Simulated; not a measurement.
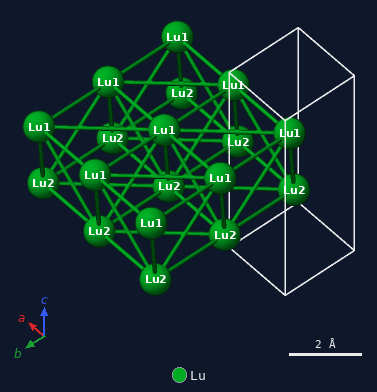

Starting structure of solid Lu (built on the hcp type). A ball-and-stick model of the cell of the calculation, repeated 3 × 3 × 1 with one cell outlined, seen from a free direction.

Level of theory: DFT r2SCAN, scalar-relativistic, plane waves, PAW.

Input
```yaml
crystal:
  lattice:
    - [3.5139795681, 0.0, 0.0]
    - [-1.756989784, 3.0431955743, 0.0]
    - [0.0, 0.0, 5.4168362184]
  atoms:
    - { symbol: Lu, position: [0.3333333333, 0.6666666667, 0.75] }
    - { symbol: Lu, position: [0.6666666667, 0.3333333333, 0.25] }
basis:
  ecutwfc: 600
  ecutrho_ratio: 5
kpoints:
  mp_grid: { grid: [14, 14, 8] }
hamiltonian:
  xc: r2scan
scf:
  occupations: { method: gaussian, width: 0.05 }
output:
  forces: true
  stress: true
  eigenvalues: true
relax:
  f_tol: 0.02
  max_steps: 40
  cell: { stress_tol: 0.2, fix: [volume] }
```

**Predict the outcome.**

After 1 accepted move (2 points after the start) the energy has fallen by 0.5 meV per atom. All forces vanish by symmetry, so only the cell relaxes. Pressure: −0.01 GPa at the start and 0.01 GPa at the end. At 1 point the geometry stayed and the basis and grid were re-selected for the new cell (energy shift of less than 0.05 meV per atom at most each time). No atom moves by more than 0.005 Å relative to the cell. The drawn cell changes at constant volume: a = b 3.514 → 3.503 Å (−0.3 %), c 5.417 → 5.452 Å (+0.6 %). Among the contacts that change: Lu1–Lu1 3.514 → 3.503 Å, Lu1–Lu2 3.384 → 3.394 Å. The space group stays P6_3/mmc (No. 194). The run took about 2.2 core-minutes on a shared host.

Final geometry:

```
CELL_PARAMETERS angstrom
3.50272 0.00000 0.00000
-1.75136 3.03345 0.00000
0.00000 0.00000 5.45171
ATOMIC_POSITIONS crystal
Lu 0.33333 0.66667 0.75000
Lu 0.66667 0.33333 0.25000
```
